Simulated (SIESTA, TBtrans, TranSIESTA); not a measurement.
# Green-function transport: 3 layers of NaF(001) between Nb(100) leads (relaxed at zero bias, lead layers held), part 2 of 4

Which level of theory is enough for the transmission of 3 layers of NaF(001) between Nb(100) leads (relaxed at zero bias, lead layers held)? The current runs along the third cell vector; the first and last atoms are layers of the leads.

SIESTA 5.4.2, TranSIESTA 5.4.2 and TBtrans 5.4.2; PBE, numerical atomic orbitals (DZP), PseudoDojo norm-conserving files converted to PSML; other levels are named step by step (the session's first sound run).

So far. Step 2 (Relaxing the channel): The path lists 15 of the run's 16 geometries; the energy of the last one is missing from the table. From the first geometry to the last the energy changes by -0.287 eV. Step 3 (Bulk run of the lead): SIESTA lists orbital radii in bohr. The longest on the lead's atoms, 7.97 bohr, is 4.22 Å, so two such orbitals overlap up to 8.43 Å; the nearest atoms of layers two apart are 8.63 Å apart.

### 4. The junction at zero bias

This step: PBE, numerical atomic orbitals (DZP), PseudoDojo norm-conserving files converted to PSML; open system by non-equilibrium Green functions (TranSIESTA 5.4.2).

System of this step: 3 layers of NaF(001) between Nb(100) leads as built, then relaxed. The cell holds 19 atoms: 13 Nb, 3 F and 3 Na. Cell: a = 3.320 Å, b = 3.320 Å, c = 29.520 Å, α = 90.0°, β = 90.0°, γ = 90.0°. Regions: left electrode layer, 4 atoms (4 Nb); scattering region, 11 atoms (5 Nb, 3 F and 3 Na); right electrode layer, 4 atoms (4 Nb). The structure's axis is c.

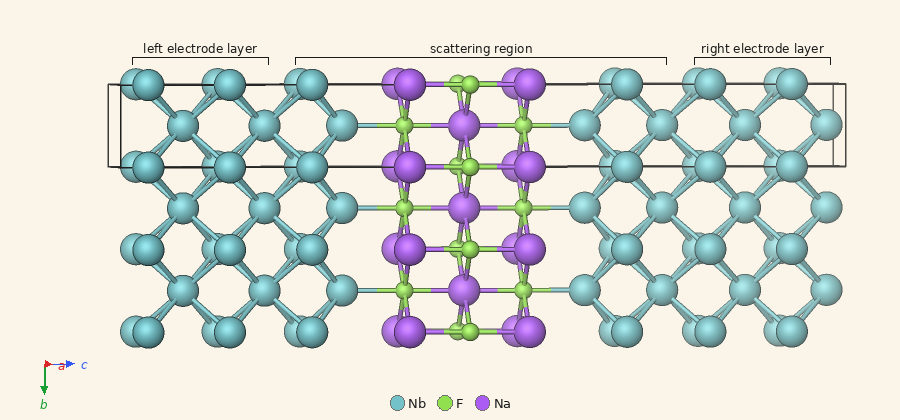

The cell of this step (niobium teal, fluorine green, sodium purple). 1×3×1 cells are drawn. Some periodic images of atoms are drawn too.

The scattering region is made self-consistent with the leads attached; the density comes from a contour in the complex plane, and the charge is free to flow in or out.

DEV.fdf

```
SystemLabel DEV
NumberOfAtoms 19
NumberOfSpecies 3
%block ChemicalSpeciesLabel
  1 41 Nb
  2 9 F
  3 11 Na
%endblock ChemicalSpeciesLabel
LatticeConstant 1.0 Ang
%block LatticeVectors
  3.320000 0.000000 0.000000
  0.000000 3.320000 0.000000
  0.000000 0.000000 29.520000
%endblock LatticeVectors
AtomicCoordinatesFormat Ang
%block AtomicCoordinatesAndAtomicSpecies
  0.000000 0.000000 0.830000 1
  1.660000 1.660000 2.490000 1
  0.000000 0.000000 4.150000 1
  1.660000 1.660000 5.810000 1
  0.000000 -0.000000 7.500204 1
  1.660000 1.660000 8.970407 1
  1.660000 1.660000 11.501320 2
  -0.000000 -0.000000 11.481174 3
  -0.000000 0.000000 13.934065 2
  1.660000 1.660000 13.936360 3
  1.660000 1.660000 16.348348 2
  -0.000000 -0.000000 16.356883 3
  1.660000 1.660000 18.846369 1
  0.000000 0.000000 20.320312 1
  1.660000 1.660000 22.000549 1
  0.000000 0.000000 23.710000 1
  1.660000 1.660000 25.370000 1
  0.000000 0.000000 27.030000 1
  1.660000 1.660000 28.690000 1
%endblock AtomicCoordinatesAndAtomicSpecies
XC.Functional GGA
XC.Authors PBE
PAO.BasisSize DZP
PAO.EnergyShift 0.01 Ry
PAO.SplitNorm 0.15
Mesh.Cutoff 300 Ry
ElectronicTemperature 300 K
Spin non-polarized
MaxSCFIterations 200
SCF.MustConverge true
SCF.DM.Tolerance 0.002
SCF.H.Tolerance 0.03 eV
TS.SCF.DM.Tolerance 0.0001
TS.SCF.H.Tolerance 2.205e-04 Ry
SCF.Mixer.Method Pulay
SCF.Mixer.Weight 0.05
SCF.Mixer.History 10
WriteMullikenPop 1
%block kgrid.MonkhorstPack
  8 0 0 0.0
  0 8 0 0.0
  0 0 2 0.0
%endblock kgrid.MonkhorstPack
%block TS.Elecs
  Left
  Right
%endblock TS.Elecs
%block TS.Elec.Left
  HS ELEC.TSHS
  DM-init bulk
  chemical-potential Left
  semi-inf-direction -A3
  electrode-position 1
  bulk true
  Eta 0.0001 eV
  Out-of-core true
  tbt.Out-of-core false
%endblock TS.Elec.Left
%block TS.Elec.Right
  HS ELEC.TSHS
  DM-init bulk
  chemical-potential Right
  semi-inf-direction +A3
  electrode-position end -1
  bulk true
  Eta 0.0001 eV
  Out-of-core true
  tbt.Out-of-core false
%endblock TS.Elec.Right
%block TS.ChemPots
  Left
  Right
%endblock TS.ChemPots
%block TS.ChemPot.Left
  mu V/2
  contour.eq
    begin
      C-Left
      T-Left
    end
%endblock TS.ChemPot.Left
%block TS.Contour.C-Left
  part circle
  from -80.0 eV + V/2 to -10 kT + V/2
  points 40
  method g-legendre
%endblock TS.Contour.C-Left
%block TS.Contour.T-Left
  part tail
  from prev to inf
  points 10
  method g-fermi
%endblock TS.Contour.T-Left
%block TS.ChemPot.Right
  mu -V/2
  contour.eq
    begin
      C-Right
      T-Right
    end
%endblock TS.ChemPot.Right
%block TS.Contour.C-Right
  part circle
  from -80.0 eV - V/2 to -10 kT - V/2
  points 40
  method g-legendre
%endblock TS.Contour.C-Right
%block TS.Contour.T-Right
  part tail
  from prev to inf
  points 10
  method g-fermi
%endblock TS.Contour.T-Right
TS.Elecs.Neglect.Principal true
TS.Contours.Eq.Pole 2.5 eV
%block TS.Contours.nEq
  neq
%endblock TS.Contours.nEq
%block TS.Contour.nEq.neq
  part line
  from -|V|/2 - 5 kT to |V|/2 + 5 kT
  delta 0.02 eV
  method mid-rule
%endblock TS.Contour.nEq.neq
Diag.ParallelOverK true
SaveElectrostaticPotential true
DM.UseSaveDM true
SolutionMethod transiesta
TS.Voltage 0 eV
TS.SCF.dQ.Converge false
TS.Contours.nEq.Eta 0.005 eV
```

On the command line:

```console
> OMP_NUM_THREADS=1 mpirun -n 4 siesta DEV.fdf > dzp.scf0.out
```

The program printed:

```text
[set-up: chosen lines alone; mixer, timer, moment and ruler lines and repeats of a warning are left out throughout]
                           *  WELCOME TO SIESTA  *
reinit: Reading from file DEV.fdf
reinit: System Label: DEV
Semicore shell(s) with  8 electrons included in the valence for Nb
Semicore shell(s) with  8 electrons included in the valence for Na
# WARNING: This information might be incomplete!
siesta: System type = bulk
initatomlists: Number of atoms, orbitals, and projectors:     19   313   297
redata: Spin configuration                          = none
redata: Mesh Cutoff                                 =   300.0000 Ry
redata: Max. number of SCF Iter                     =      200
Total number of electrons:   217.000000
siesta: k-grid: Number of k-points = 77
Electrode: Left has very few k-points in the semi-infinite direction, at least 20 is recommended.
ts: Voltage                                         =    0.0000 Volts
ts: Electronic temperature                          =  300.000000 K
ts: Solution method                                 =    BTD
ts:           >> Electrodes <<
ts: >> Left
ts:   Semi-infinite direction for electrode         = negative wrt. E3
ts:   Chemical shift                                =    0.000000 eV
ts:   Electronic temperature                        =  300.000000 K
ts:   Bulk H, S in electrode region                 =    T
ts: >> Right
ts:   Semi-infinite direction for electrode         = positive wrt. E3
ts:   Chemical shift                                =    0.000000 eV
ts:   Electronic temperature                        =  300.000000 K
ts:   Bulk H, S in electrode region                 =    T
ts:            >> Residual contour <<
ts:    Number of poles                              =   16
ts:          >> Equilibrium contour <<
 Left principal cell is perfect!
 Right principal cell is perfect!
Attempting to read DM, EDM from TSDE file... Failed...
Attempting to read DM from file... Failed...
transiesta: Initialization run using siesta
InitMesh: MESH = 36 x 36 x 320 = 414720
InitMesh: Mesh cutoff (required, used) =   300.000   324.765 Ry
[...]
iscf     Eharris(eV)        E_KS(eV)     FreeEng(eV)     dDmax    Ef(eV) dHmax(eV)
   scf:    1   -27624.439291   -27733.084947   -27733.115215  0.522062 -3.005344 63.853478
   scf:    2   -24047.545375   -26621.547527   -26621.586780  0.892672 -4.188772437.832517
   scf:    3   -27742.767287   -27758.614173   -27758.648568  0.813215 -3.178347 15.678273
   scf:    4   -27757.654651   -27759.077933   -27759.112827  0.028310 -3.212088 15.185843
   scf:    5   -27760.341257   -27760.420415   -27760.454789  0.026292 -3.250468 13.414459
   scf:    6   -27769.530954   -27766.951814   -27766.985349  0.231745 -3.667510 10.834672
   scf:    7   -27768.590636   -27769.052598   -27769.082828  0.070369 -3.782049 10.601967
   scf:    8   -27758.904021   -27765.665059   -27765.703291  0.115780 -3.992163 31.592169
   scf:    9   -27767.268728   -27766.494492   -27766.532871  0.007064 -4.004122 29.653350
   scf:   10   -27767.862907   -27767.340096   -27767.382935  0.067828 -4.266398 25.562913
   scf:   11   -27773.066832   -27771.514317   -27771.557609  0.037308 -4.304729  6.922750
   scf:   12   -27771.119796   -27771.652106   -27771.696837  0.020637 -4.356168  4.136626
[... 68 further cycles ...]
ts-scf:   59    19304.699979    19304.703349    19304.703349  0.000031 -4.388782  1.778061
ts-q:         D        E1        C1        E2        C2         dQ
ts-q:     0.047    50.250    -0.089    50.250    -0.081 -0.115E+03
ts-scf:   60    19304.702296    19304.712030    19304.712030  0.000074 -4.388782  2.057521
ts-q:     0.047    50.250    -0.089    50.250    -0.081 -0.115E+03
ts-scf:   61    19304.716724    19304.715098    19304.715098  0.000509 -4.388782  1.554670
ts-q:     0.047    50.250    -0.089    50.250    -0.081 -0.115E+03
ts-scf:   62    19304.715510    19304.714958    19304.714958  0.000051 -4.388782  1.358962
ts-q:     0.047    50.250    -0.089    50.250    -0.081 -0.115E+03
ts-scf:   63    19304.714157    19304.711144    19304.711144  0.000135 -4.388782  0.843116
ts-q:     0.047    50.250    -0.089    50.250    -0.081 -0.115E+03
ts-scf:   64    19304.703272    19304.717285    19304.717285  0.000311 -4.388782  0.533581
ts-q:     0.047    50.250    -0.089    50.250    -0.081 -0.115E+03
ts-scf:   65    19304.717010    19304.717445    19304.717445  0.000014 -4.388782  0.492604
ts-q:     0.047    50.250    -0.089    50.250    -0.081 -0.115E+03
ts-scf:   66    19304.721725    19304.710150    19304.710150  0.000115 -4.388782  0.069170
ts-q:     0.047    50.250    -0.089    50.250    -0.081 -0.115E+03
ts-scf:   67    19304.710180    19304.709936    19304.709936  0.000003 -4.388782  0.067543
ts-q:     0.047    50.250    -0.089    50.250    -0.081 -0.115E+03
ts-scf:   68    19304.710651    19304.705705    19304.705705  0.000080 -4.388782  0.023629
ts-q:     0.047    50.250    -0.089    50.250    -0.081 -0.115E+03
ts-scf:   69    19304.705686    19304.705698    19304.705698  0.000001 -4.388782  0.022316
ts-q:     0.047    50.250    -0.089    50.250    -0.081 -0.115E+03
ts-scf:   70    19304.705161    19304.705862    19304.705862  0.000018 -4.388782  0.002925
SCF Convergence by DM+H criterion
max |DM_out - DM_in|         :     0.0000176567
max |H_out - H_in|      (eV) :     0.0029250203
     Q(TS) - Q(dev)          :  -114.8735586114
SCF cycle converged after 70 iterations
[...]
siesta: E_KS(eV) =            24892.1246
[...]
Max 4470.881587    constrained
[...]
Max 4470.881587    constrained
[...]
transiesta: Charge distribution, target =    217.00000
Total charge                  [Q]  :    102.12644
Device                        [D]  :      0.04650
Left                          [E1] :    50.25029
Left                 / device [C1] :    -0.08899
Right                         [E2] :    50.25029
Right                / device [C2] :    -0.08136
Other                         [O]  :      1.74971
Excess charge                [dQ]  : -1.14874E+02
[...]
siesta: Final energy (eV):
siesta:  Band Struct. =  -49493.975036
siesta:       Kinetic =    3917.058248
siesta:       Hartree = -266988.921217
siesta:         Edftu =       0.000000
siesta:       Eso     =       0.000000
siesta:    Ext. field =       0.000000
siesta:         Exch. =   -3287.098498
siesta:         Corr. =    -228.805046
siesta:     Bulk bias =       0.000000
siesta:   Exch.-corr. =   -3515.903544
siesta:  Ion-electron =  306089.847408
siesta:       Ion-ion =  -14609.956275
siesta:       Ekinion =       0.000000
siesta: D3 dispersion =       0.000000
siesta:         Total =   24892.124621
ts:         E-dN  =       0.000000
ts:     Band Stru =      80.661216
ts:       Kinetic =       0.910903
ts:      Ion-elec =  304418.575994
ts:         Total =   19304.705862
siesta:         Fermi =      -4.388782
siesta: Atomic forces (eV/Ang):
siesta:      1    0.000000    0.000000   26.724681
siesta:      2   -0.000000   -0.000001   98.699840
siesta:      3   -0.000000    0.000000  108.278188
siesta:      4    0.000000    0.000000 -774.659268
siesta:      5   -0.000000    0.000000-4206.675702
siesta:      6    0.000000    0.000000-3213.352669
siesta:      7    0.000000    0.000000-1061.574967
siesta:      8   -0.000000    0.000000-1426.276983
siesta:      9   -0.000000    0.000000 -340.842575
siesta:     10    0.000000   -0.000000 -435.529847
siesta:     11    0.000000    0.000000  398.011707
siesta:     12    0.000000   -0.000000  566.203487
siesta:     13   -0.000000    0.000000 2005.769292
siesta:     14   -0.000000    0.000000 3259.373028
siesta:     15   -0.000000    0.000000 4470.881587
siesta:     16    0.000000    0.000000  776.977563
siesta:     17    0.000000   -0.000000 -117.575203
siesta:     18   -0.000000   -0.000001 -103.901269
siesta:     19    0.000000    0.000000  -32.377036
siesta: ----------------------------------------
siesta:    Tot   -0.000000   -0.000000   -1.846144
[...]
WARNING: BASIS_ENTHALPY and BASIS_HARRIS_ENTHALPY files are deprecated. They will be removed in future releases.
[...]
Mulliken Atomic Populations:
Atom #   charge [q] valence [e]  Species
     1     0.002649   12.997351  Nb
     2    -0.004289   13.004289  Nb
     3     0.037111   12.962889  Nb
     4     0.883879   12.116121  Nb
     5    13.017885   -0.017885  Nb
     6    13.002115   -0.002115  Nb
     7     7.000011   -0.000011  F
     8     9.000118   -0.000118  Na
     9     6.999999    0.000001  F
    10     9.000039   -0.000039  Na
    11     7.000000    0.000000  F
    12     9.000006   -0.000006  Na
    13    13.000383   -0.000383  Nb
    14    13.001290   -0.001290  Nb
    15    13.016827   -0.016827  Nb
    16     0.882782   12.117218  Nb
    17     0.030548   12.969452  Nb
    18    -0.000939   13.000939  Nb
    19     0.003145   12.996855  Nb
--------------------
 Total   114.873559
[...]
Job completed
Job completed
```

The job ended after 8.5 min (4 MPI ranks of Arm Neoverse V2, shared host; peak memory 1.2 GiB).

The run finished; it serves as a test, and its numbers are not taken as the result.

The cycle met its tolerances with 115 electrons missing, so this case is not a sound solution and its transmission is not used. The charge balance is the check that shows it.

### 5. The junction at zero bias, case periodic cell

This step: PBE, numerical atomic orbitals (DZP), PseudoDojo norm-conserving files converted to PSML; periodic run of the junction (SIESTA 5.4.2).

Changed here: periodic cell. A periodic run needs no contour and no self-energies in its cycle; at zero bias it agrees with the open one where the leads screen well.

DEV.fdf, as its differences from that of step 4:

```diff
@@ -46,6 +46,4 @@
 SCF.MustConverge true
-SCF.DM.Tolerance 0.002
-SCF.H.Tolerance 0.03 eV
-TS.SCF.DM.Tolerance 0.0001
-TS.SCF.H.Tolerance 2.205e-04 Ry
+SCF.DM.Tolerance 0.0001
+SCF.H.Tolerance 0.001 eV
 SCF.Mixer.Method Pulay
@@ -143,5 +141,3 @@
 DM.UseSaveDM true
-SolutionMethod transiesta
-TS.Voltage 0 eV
-TS.SCF.dQ.Converge false
-TS.Contours.nEq.Eta 0.005 eV
+SolutionMethod diagon
+TS.HS.Save true
```

On the command line:

```console
> OMP_NUM_THREADS=1 mpirun -n 4 siesta DEV.fdf > periodic.scf0.out
```

The program printed:

```text
[...]
initatomlists: Number of atoms, orbitals, and projectors:     19   313   297
siesta: k-grid: Number of k-points = 77
Attempting to read DM from file... Failed...
InitMesh: MESH = 36 x 36 x 320 = 414720
[...]
iscf     Eharris(eV)        E_KS(eV)     FreeEng(eV)     dDmax    Ef(eV) dHmax(eV)
[...]
scf:   25   -27771.777255   -27771.777256   -27771.821331  0.000101 -3.929954  0.003368
   scf:   26   -27771.777258   -27771.777257   -27771.821331  0.000059 -3.929976  0.001836
   scf:   27   -27771.777256   -27771.777257   -27771.821332  0.000152 -3.930163  0.001184
   scf:   28   -27771.777260   -27771.777258   -27771.821332  0.000042 -3.930166  0.000878
[...]
SCF Convergence by DM+H criterion
max |DM_out - DM_in|         :     0.0000422515
max |H_out - H_in|      (eV) :     0.0008778399
SCF cycle converged after 28 iterations
siesta:         Total =  -27771.777258
siesta:         Fermi =      -3.930166
Job completed
```

It took 1.8 min on 4 MPI ranks; peak memory 1.2 GiB.

The potential energy less E_F, planar mean oscillates, so the rows of the table below give means over windows of 2 Å about each position, cut where the curve ends. Its first 14 maxima inside the range that stand out by 2 % of the span (Å: eV): 1.7: -6.10, 3.3: -6.08, 5.0: -6.17, 6.7: -5.95, 8.2: -9.34, 10.4: 0.237, 12.7: 0.210, 15.1: 0.0972, 17.4: 0.144, 19.6: -9.32, 21.1: -5.92, 22.9: -5.52, 24.5: -6.09, 26.2: -6.09. Its first 14 minima: 0.8: -24.1, 2.5: -24.1, 4.2: -24.1, 5.8: -24.2, 7.5: -24.2, 8.9: -24.6, 11.5: -13.4, 13.9: -13.7, 16.3: -13.5, 18.8: -24.5, 20.3: -24.2, 22.0: -24.0, 23.7: -24.1, 25.4: -24.1.

Electrostatic, planar mean. The potential energy less E_F, planar mean by z; means over each step:

| z (Å) | potential energy less E_F, planar mean (eV) |
| --- | --- |
| 0 | -15.6 |
| 2 | -14.5 |
| 4 | -13.1 |
| 6 | -13.1 |
| 8 | -17.1 |
| 10 | -5.69 |
| 12 | -4.71 |
| 14 | -5.14 |
| 16 | -4.99 |
| 18 | -7.74 |
| 20 | -15.7 |
| 22 | -12.8 |
| 24 | -13.4 |
| 26 | -15.2 |
| 28 | -15.4 |

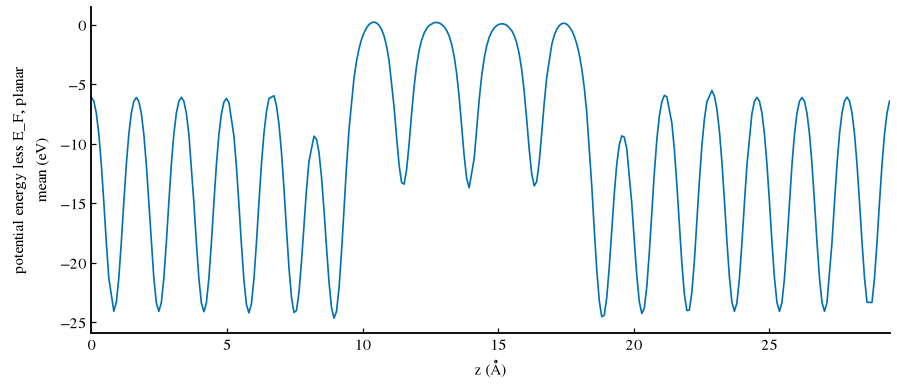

Potential energy less E_F, planar mean against z.

Counted from each run's Fermi level, the end layer's on-site energies lie 0.011 eV from those of the bulk electrode, a small step on average.

[end of part 2 of 4]

[Logs are printed without paths, hosts, clocks, repeated set-up lines and the standing remarks that a program may print on its own settings, such as how far it seeks lower states.]

[Hosts, paths, dates, database ids (printed as entryN), source tags and the programs' standing remarks are cut or masked in the printed files.]

[The hand estimate by Mott's formula is printed only where it lies within 25 % of the full integral.]
